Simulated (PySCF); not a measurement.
SiNH3F2: geometry relaxation

- system: SiNH3F2
- method: RKS PBE0-D4/def2-TZVP, density fitting (PySCF 2.14.0)

The geometry is a transition state displaced along its imaginary mode. The reaction was set up to form N2–H3 and to break Si1–N2 and Si1–H3 (atoms counted from 1 in the order of the input); sticks are drawn by distance alone.

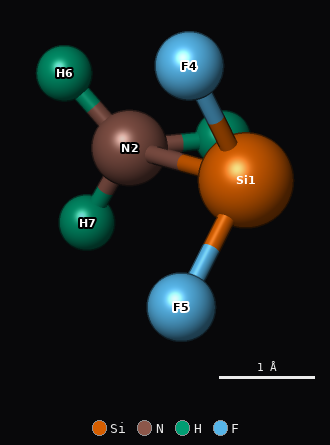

Figure 1. The structure as given in the input (ball-and-stick view, seen at an oblique angle; atoms are numbered from 1 in the order of the input).

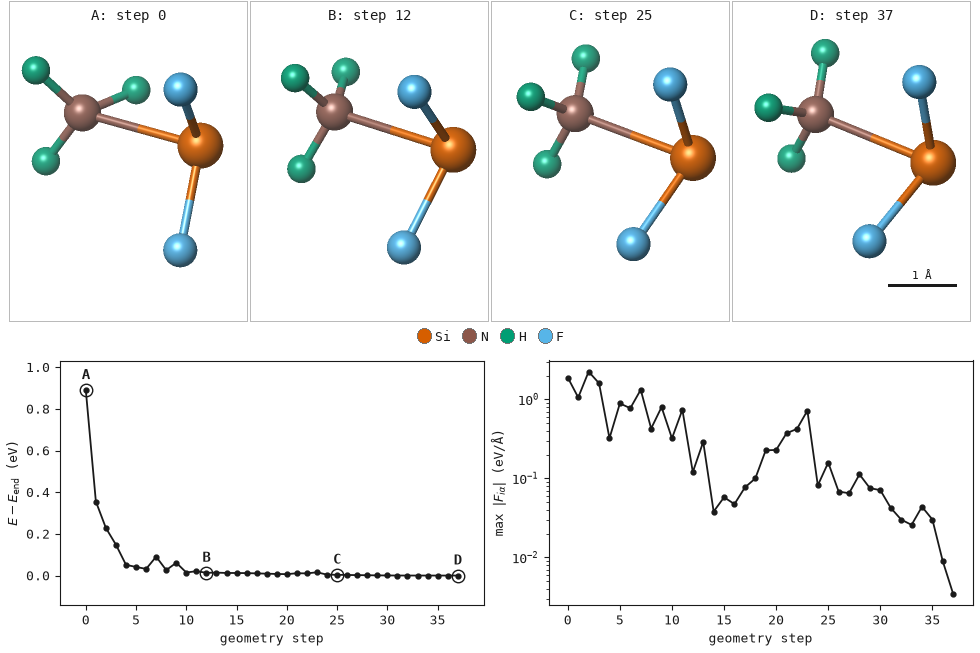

Figure 2. Frames of the relaxation (ball-and-stick view, seen at a tilt) above the curves, on which the letters mark them (the first geometry is step 0 here and step 1 in the log).

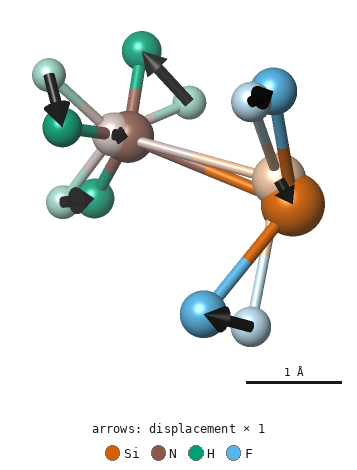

Figure 3. Start (faint) and end (solid) with the displacements as black arrows, at true length (ball-and-stick view, seen at a tilt). The two geometries are laid on each other by the best rigid fit. The largest move after the best rigid fit is that of H3, 0.74 Å. Largest moves by element: H 0.74 Å, F 0.60 Å, Si 0.29 Å, N 0.17 Å. Among the contacts that change: Si1–N2 1.989 → 2.088 Å, N2–H6 1.043 → 1.017 Å, Si1–F4 1.616 → 1.640 Å, N2–H3 1.027 → 1.015 Å. Among the angles that change: Si1–N2–H3 68.4° → 112.2°, Si1–N2–H6 121.7° → 106.2°, H3–N2–H6 124.1° → 108.7°. The energy falls by 0.890 eV in 37 geometry steps. Largest force component: 1.9 eV/Å at the start, 0.0034 eV/Å at the end. (Atoms are counted from 1 in the order of the input.)

The input that produced these results follows, with the program's output.

### Input file
```python
import json, numpy as np
from pyscf import gto, scf, dft, mp, cc
EV, BOHR = 27.211386245988, 0.529177210903
mol = gto.M(atom="""
Si -1.157842 -0.309039 -0.026537
N 0.812192 -0.099880 -0.206813
H 0.484831 -0.978128 -0.626483
F -1.129456 -0.280650 1.589110
F -1.635551 1.177487 -0.450406
H 1.436651 -0.048115 0.627495
H 1.189175 0.538225 -0.906466
""", basis="def2-tzvp", charge=0, spin=0, max_memory=7225, verbose=0)
def mean_field(mol, dm=None):
    mf = dft.RKS(mol, xc="pbe0").density_fit()
    mf.conv_tol = 1e-9; mf.grids.level = 4
    mf.kernel(dm0=dm)
    if not mf.converged: mf = mf.newton().run(mf.mo_coeff, mf.mo_occ)
    assert mf.converged
    return mf
def d4(mol):
    from pyscf.dispersion.dftd4 import DFTD4Dispersion
    real = gto.M(atom=[(mol.atom_pure_symbol(i), mol.atom_coord(i)) for i in range(7)], unit='B', charge=mol.charge, spin=None, basis='def2-svp', verbose=0)
    r = DFTD4Dispersion(real, xc="pbe0", atm=True).get_dispersion(grad=True); return r["energy"], r["gradient"]
def energy_and_gradient(mol, dm=None):
    mf = mean_field(mol, dm); e, g = d4(mol)
    return mf, (mf.e_tot + e) * EV, (mf.nuc_grad_method().kernel()[:7] + g) * EV / BOHR
out = {}
# rational-function steps on a BFGS-updated Hessian; the first Hessian (eV/A^2) comes from GFN2-xTB
H = np.load("h0.npy"); x = mol.atom_coords(unit="A").ravel(); dm = old = None; trust = 0.2; steps = []
for it in range(90):
    mol.set_geom_(x.reshape(-1, 3), unit="A"); mf, e, g = energy_and_gradient(mol, dm); g = g.ravel(); dm = mf.make_rdm1()
    print(f"relax step {it + 1}: E = {e:.6f} eV, largest force component {abs(g).max():.4f} eV/A", flush=True); steps.append([e, x.reshape(-1, 3).tolist(), (-g).reshape(-1, 3).tolist()])
    if abs(g).max() < 0.008: out['converged'] = True; break
    if old is not None:
        s, z = x - old[0], g - old[1]
        if s @ z > 1e-8: H = H + np.outer(z, z) / (s @ z) - np.outer(H @ s, H @ s) / (s @ H @ s)
        trust = max(0.03, trust / 2) if e > old[2] + 1e-4 else min(0.35, trust * 1.3)
    w, V = np.linalg.eigh(H); w = np.maximum(abs(w), 0.08); f = V.T @ g; M = np.diag(np.append(w, 0.0)); M[-1, :-1] = M[:-1, -1] = f
    dx = V @ (-f / (w - np.linalg.eigvalsh(M)[0])); big = np.linalg.norm(dx.reshape(-1, 3), axis=1).max(); dx *= min(1, trust / big)
    old = (x, g, e); x = x + dx
out.update(energy=e, forces=steps[-1][2], positions=steps[-1][1], steps=steps)
out['s2'] = mf.spin_square()[0]; out['nelec'] = mol.nelec
print(f"Total energy {out['energy']:.6f} eV, <S^2> {out['s2']:.4f}")
json.dump(out, open("out.json", "w"), default=float)
```

Run as:
```bash
OMP_NUM_THREADS=4 python run.py
```

### The program's output
```
relax step 1: E = -14845.834569 eV, largest force component 1.8832 eV/A
relax step 2: E = -14846.368973 eV, largest force component 1.0557 eV/A
relax step 3: E = -14846.496257 eV, largest force component 2.2410 eV/A
relax step 4: E = -14846.576603 eV, largest force component 1.5967 eV/A
relax step 5: E = -14846.673017 eV, largest force component 0.3220 eV/A
relax step 6: E = -14846.683094 eV, largest force component 0.8881 eV/A
relax step 7: E = -14846.692502 eV, largest force component 0.7722 eV/A
relax step 8: E = -14846.633822 eV, largest force component 1.3203 eV/A
relax step 9: E = -14846.698388 eV, largest force component 0.4274 eV/A
relax step 10: E = -14846.662893 eV, largest force component 0.7970 eV/A
relax step 11: E = -14846.709870 eV, largest force component 0.3212 eV/A
relax step 12: E = -14846.703414 eV, largest force component 0.7381 eV/A
relax step 13: E = -14846.711303 eV, largest force component 0.1202 eV/A
relax step 14: E = -14846.710378 eV, largest force component 0.2892 eV/A
relax step 15: E = -14846.711982 eV, largest force component 0.0380 eV/A
relax step 16: E = -14846.712175 eV, largest force component 0.0577 eV/A
relax step 17: E = -14846.712684 eV, largest force component 0.0473 eV/A
relax step 18: E = -14846.713983 eV, largest force component 0.0768 eV/A
relax step 19: E = -14846.715355 eV, largest force component 0.0999 eV/A
relax step 20: E = -14846.716798 eV, largest force component 0.2266 eV/A
relax step 21: E = -14846.717708 eV, largest force component 0.2289 eV/A
relax step 22: E = -14846.713313 eV, largest force component 0.3726 eV/A
relax step 23: E = -14846.714031 eV, largest force component 0.4224 eV/A
relax step 24: E = -14846.708668 eV, largest force component 0.7196 eV/A
relax step 25: E = -14846.720111 eV, largest force component 0.0816 eV/A
relax step 26: E = -14846.720804 eV, largest force component 0.1585 eV/A
relax step 27: E = -14846.721647 eV, largest force component 0.0682 eV/A
relax step 28: E = -14846.722279 eV, largest force component 0.0649 eV/A
relax step 29: E = -14846.722853 eV, largest force component 0.1124 eV/A
relax step 30: E = -14846.723561 eV, largest force component 0.0753 eV/A
relax step 31: E = -14846.723948 eV, largest force component 0.0710 eV/A
relax step 32: E = -14846.724212 eV, largest force component 0.0424 eV/A
relax step 33: E = -14846.724312 eV, largest force component 0.0301 eV/A
relax step 34: E = -14846.724362 eV, largest force component 0.0258 eV/A
relax step 35: E = -14846.724369 eV, largest force component 0.0438 eV/A
relax step 36: E = -14846.724413 eV, largest force component 0.0302 eV/A
relax step 37: E = -14846.724428 eV, largest force component 0.0089 eV/A
relax step 38: E = -14846.724428 eV, largest force component 0.0034 eV/A
Total energy -14846.724428 eV, <S^2> 0.0000
```

### Trajectory as extended XYZ (Å, eV, eV/Å), 14 of the 38 frames kept, from step=1 to step=38
```
7
Properties=species:S:1:pos:R:3:forces:R:3 step=1 energy=-14845.83457
Si   -1.1578   -0.3090   -0.0265   -1.8511  -0.1182  -0.1017
N     0.8122   -0.0999   -0.2068    0.7872   1.3907   0.6020
H     0.4848   -0.9781   -0.6265    1.8832  -0.8372  -0.0847
F    -1.1295   -0.2807    1.5891    0.1342   0.2730   0.2769
F    -1.6356    1.1775   -0.4504    0.2024   0.2828   0.2200
H     1.4367   -0.0481    0.6275   -0.8254  -0.8042  -0.7948
H     1.1892    0.5382   -0.9065   -0.3290  -0.1864  -0.1186
7
Properties=species:S:1:pos:R:3:forces:R:3 step=4 energy=-14846.57660
Si   -1.4170   -0.2217    0.0663    0.2545   1.5967   0.5233
N     0.7389   -0.2561   -0.3207   -0.7734   0.6688  -0.3207
H     0.9081   -1.1349   -0.7454    0.1911  -0.9543  -0.7060
F    -1.1195   -0.0551    1.6835   -0.0025  -0.3635  -0.4778
F    -1.4524    1.4356   -0.2376    0.0752  -1.2112  -0.0981
H     1.2816   -0.2517    0.5155    0.3605   0.3648   0.8301
H     1.0490    0.4814   -0.9535   -0.1051  -0.1018   0.2507
7
Properties=species:S:1:pos:R:3:forces:R:3 step=7 energy=-14846.69250
Si   -1.3796   -0.1964    0.0639   -0.2176   0.4775  -0.3981
N     0.6743   -0.2899   -0.2949    0.1749  -0.7722   0.1078
H     0.9543   -1.1767   -0.7265   -0.1242   0.3620   0.2522
F    -1.0692   -0.0364    1.6519    0.1247  -0.0256   0.3142
F    -1.3235    1.4105   -0.3528    0.0397  -0.4782   0.0664
H     1.1783   -0.1794    0.5842   -0.0761   0.0030  -0.0775
H     0.9429    0.4536   -0.9159    0.0810   0.4328  -0.2646
7
Properties=species:S:1:pos:R:3:forces:R:3 step=10 energy=-14846.66289
Si   -1.3681   -0.1554    0.0637   -0.5655  -0.1977  -0.1534
N     0.6626   -0.3045   -0.3138    0.6823  -0.6984  -0.4170
H     0.9882   -1.1853   -0.7611   -0.5142   0.7970   0.4286
F    -1.0028   -0.0921    1.6532    0.0982   0.0183   0.2277
F    -1.3795    1.4549   -0.2568    0.3182  -0.1442  -0.0167
H     1.1811   -0.2001    0.5587   -0.1080   0.0949  -0.0516
H     0.9166    0.4574   -0.9342    0.0899   0.1292  -0.0164
7
Properties=species:S:1:pos:R:3:forces:R:3 step=12 energy=-14846.70341
Si   -1.3828   -0.2142    0.0914   -0.0160   0.1426  -0.1271
N     0.6782   -0.2842   -0.3303   -0.1162   0.7381  -0.3615
H     0.9742   -1.1355   -0.7831    0.1230  -0.1473  -0.0974
F    -0.9756   -0.1518    1.6753    0.0008   0.0302   0.0991
F    -1.3250    1.3946   -0.2638    0.0256  -0.1953   0.0678
H     1.1695   -0.1706    0.5491    0.0663  -0.0239   0.0889
H     0.8918    0.5253   -0.9314   -0.0828  -0.5441   0.3313
7
Properties=species:S:1:pos:R:3:forces:R:3 step=15 energy=-14846.71198
Si   -1.3790   -0.2132    0.1023   -0.0016   0.0160  -0.0064
N     0.6774   -0.2872   -0.3344   -0.0040  -0.0380   0.0124
H     0.9868   -1.1666   -0.7336    0.0021   0.0111   0.0007
F    -0.9597   -0.1065    1.6849   -0.0083   0.0027   0.0063
F    -1.3248    1.3798   -0.2883    0.0096  -0.0217   0.0151
H     1.1726   -0.1280    0.5393   -0.0107   0.0131  -0.0063
H     0.8988    0.4668   -0.9765    0.0145   0.0164  -0.0224
7
Properties=species:S:1:pos:R:3:forces:R:3 step=18 energy=-14846.71398
Si   -1.3670   -0.2034    0.1079    0.0299   0.0357   0.0421
N     0.6817   -0.2862   -0.3643    0.0337   0.0398   0.0187
H     1.0031   -1.1852   -0.7077   -0.0153   0.0228   0.0219
F    -0.9217   -0.1830    1.6892   -0.0215   0.0016  -0.0548
F    -1.2862    1.4068   -0.2039    0.0072  -0.0517   0.0205
H     1.1845   -0.0581    0.4918   -0.0407  -0.0119  -0.0768
H     0.8835    0.4264   -1.0603    0.0065  -0.0356   0.0300
7
Properties=species:S:1:pos:R:3:forces:R:3 step=21 energy=-14846.71771
Si   -1.3787   -0.1785    0.0891    0.0378   0.1249   0.0144
N     0.6618   -0.2595   -0.3821    0.1204  -0.0257  -0.1422
H     0.9887   -1.2037   -0.5860   -0.0467   0.2289   0.0708
F    -0.9379   -0.3373    1.6630   -0.0200   0.0223  -0.0512
F    -1.2615    1.4562   -0.0560    0.0048  -0.1481   0.0390
H     1.1602    0.0988    0.4324   -0.0502  -0.0614  -0.0981
H     0.8691    0.3410   -1.1804   -0.0463  -0.1401   0.1665
7
Properties=species:S:1:pos:R:3:forces:R:3 step=24 energy=-14846.70867
Si   -1.3998   -0.1595    0.0677    0.1143   0.2420  -0.0519
N     0.6553   -0.2479   -0.3701    0.1650  -0.4163  -0.7196
H     0.9935   -1.2048   -0.5337   -0.2068   0.4895   0.1362
F    -0.9802   -0.3679    1.6388   -0.0254   0.0372   0.0101
F    -1.2571    1.4809   -0.0401   -0.0195  -0.2743   0.0632
H     1.1452    0.1314    0.4336    0.0552   0.1289   0.0073
H     0.8719    0.3051   -1.2100   -0.0829  -0.2057   0.5556
7
Properties=species:S:1:pos:R:3:forces:R:3 step=27 energy=-14846.72165
Si   -1.3830   -0.1533    0.0713   -0.0010   0.0430   0.0256
N     0.6505   -0.2426   -0.3995    0.0473   0.0472   0.0325
H     0.9841   -1.1918   -0.5361    0.0038   0.0531  -0.0002
F    -0.9500   -0.3907    1.6368   -0.0052  -0.0073  -0.0278
F    -1.2381    1.4805    0.0130    0.0002  -0.0348  -0.0022
H     1.1401    0.1687    0.3941   -0.0325  -0.0406  -0.0682
H     0.8584    0.3068   -1.2291   -0.0128  -0.0593   0.0415
7
Properties=species:S:1:pos:R:3:forces:R:3 step=29 energy=-14846.72285
Si   -1.3955   -0.1309    0.0490    0.0451   0.0896   0.0505
N     0.6457   -0.2234   -0.3891    0.0523  -0.0794  -0.0618
H     0.9894   -1.1775   -0.4706   -0.0394   0.1124   0.0174
F    -0.9887   -0.4503    1.6076   -0.0221   0.0061  -0.0490
F    -1.2253    1.5037    0.0683   -0.0137  -0.0946   0.0039
H     1.1226    0.2307    0.3872   -0.0130  -0.0035  -0.0402
H     0.8636    0.2764   -1.2473   -0.0106  -0.0321   0.0796
7
Properties=species:S:1:pos:R:3:forces:R:3 step=32 energy=-14846.72421
Si   -1.4022   -0.1184    0.0222   -0.0126  -0.0183   0.0165
N     0.6415   -0.2189   -0.3911    0.0229  -0.0318  -0.0201
H     0.9884   -1.1735   -0.4077   -0.0206   0.0424  -0.0038
F    -1.0299   -0.5147    1.5700    0.0053   0.0025  -0.0255
F    -1.2167    1.5073    0.1222    0.0054   0.0138  -0.0012
H     1.1097    0.2843    0.3587    0.0021   0.0105  -0.0019
H     0.8677    0.2273   -1.2750   -0.0031  -0.0174   0.0341
7
Properties=species:S:1:pos:R:3:forces:R:3 step=35 energy=-14846.72437
Si   -1.4072   -0.0981   -0.0036   -0.0045  -0.0141  -0.0130
N     0.6405   -0.2035   -0.3985   -0.0095  -0.0306   0.0297
H     0.9858   -1.1579   -0.3934   -0.0056   0.0124   0.0000
F    -1.0458   -0.5200    1.5389    0.0012  -0.0013   0.0115
F    -1.2133    1.5249    0.1208    0.0017   0.0161   0.0024
H     1.0993    0.3139    0.3470    0.0065   0.0048   0.0123
H     0.8780    0.2259   -1.2855    0.0104   0.0152  -0.0438
7
Properties=species:S:1:pos:R:3:forces:R:3 step=38 energy=-14846.72443
Si   -1.4058   -0.0812   -0.0084    0.0003   0.0000  -0.0031
N     0.6420   -0.1906   -0.4009    0.0008   0.0034   0.0023
H     0.9850   -1.1455   -0.3856   -0.0004   0.0014  -0.0010
F    -1.0474   -0.5138    1.5322   -0.0004   0.0009   0.0034
F    -1.2076    1.5410    0.1268    0.0001   0.0006   0.0005
H     1.1009    0.3333    0.3405   -0.0001  -0.0013  -0.0008
H     0.8821    0.2295   -1.2928    0.0002  -0.0023  -0.0016
```

### Key numbers

| quantity | value |
| --- | --- |
| outcome | converged |
| total energy | −14846.7244 eV |
| largest force (length of the vector) at the end | 0.004 eV/Å |
| hardware | 4 threads of Intel Xeon, 15 GiB of memory available, shared host |
| wall time | 3 min (CPU time 10 min) |
| peak memory | 1.4 GiB |
